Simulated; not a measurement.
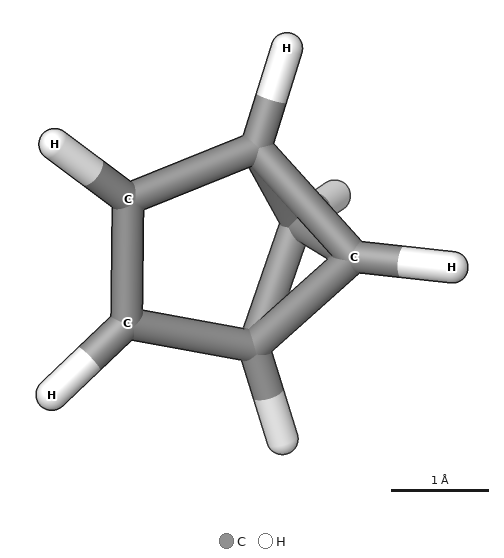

Figure 1. The structure (stick view, seen at a tilt). Bond lengths as drawn: C–C 1.33 to 1.52 Å and C–H 1.08 Å.

**Single-point calculation of C6H6 (charge +1)**

System: C6H6 (Benzvalene), charge +1, multiplicity 2.
Method: HF/STO-3G, UHF.

The geometry is that of the parent species in another charge or spin state. The geometry comes from this level: PBE0-D4/def2-TZVP.

**The input**
```yaml
crystal:
  periodic: [false, false, false]
  atoms:
    - {symbol: C, position_ang: [-0.524790, -1.200480, -0.595490]}
    - {symbol: C, position_ang: [-0.082000, -1.277450, 0.657690]}
    - {symbol: C, position_ang: [0.395270, 0.103330, 1.000410]}
    - {symbol: C, position_ang: [0.887780, 0.776570, -0.265960]}
    - {symbol: C, position_ang: [-0.314560, 0.226720, -1.008650]}
    - {symbol: C, position_ang: [-0.425830, 1.110400, 0.218640]}
    - {symbol: H, position_ang: [-0.950080, -1.977870, -1.213180]}
    - {symbol: H, position_ang: [-0.056260, -2.133250, 1.316240]}
    - {symbol: H, position_ang: [0.817850, 0.372370, 1.960410]}
    - {symbol: H, position_ang: [1.761520, 1.350110, -0.539440]}
    - {symbol: H, position_ang: [-0.576140, 0.614680, -1.985180]}
    - {symbol: H, position_ang: [-0.932760, 2.034850, 0.454530]}
basis:
  gaussian:
    orbitals: STO-3G
output: {orbitals: {seedname: orbitals}}
hamiltonian:
  xc: hf
accuracy: high
magnetization:
  spin_polarized: true
  initial_magnetization: 1
total_charge: 1
```

Machine: 1 thread of Arm Neoverse V2, 24 GiB of memory available, shared host.

Launch command:
```bash
dft run input.yaml --threads 1 --pin off --max-ram 3480MiB --events-out events.jsonl --progress --plain --runs-dir runs
```

**Log**
```
Functional definition: HF
  name "HF"
  exchange = exact_x
  correlation = 0
838 factors; integrals over basis functions are off by at most 1.4e-9 eV
mean field evaluation 1: about -6190.4703 eV, gradient 1.2e1 eV
mean field evaluation 2: about -6190.7400 eV, gradient 1.2e1 eV
mean field evaluation 4: about -6192.0859 eV, gradient 1.5e0 eV
mean field evaluation 8: about -6192.1399 eV, gradient 1.2e-3 eV
mean field -6192.13990373 eV, -227.5569442789 hartree, gradient 5.3e-8 eV, S^2 0.761613; 0 other end points of the search recorded, 0 dependent functions left out
reference -6192.13990373 eV, -227.5569442789 hartree; 21, 20 occupied and 15, 16 virtual orbitals, 838 factors
Total energy: -6192.13990373 eV, -227.5569442789 hartree
```

**Summary**

```json
{"quantity": "outcome", "value": "converged"}
{"quantity": "total energy", "value": "−227.556944 hartree"}
{"quantity": "basis functions", "value": "36"}
{"quantity": "⟨S²⟩", "value": "0.762"}
{"quantity": "SCF solution under orbital rotations", "value": "stable"}
{"quantity": "HOMO (either spin)", "value": "−15.83 eV"}
{"quantity": "LUMO (either spin)", "value": "−4.96 eV"}
{"quantity": "wall time", "value": "0.75 s"}
{"quantity": "peak memory", "value": "0.09 GiB"}
```
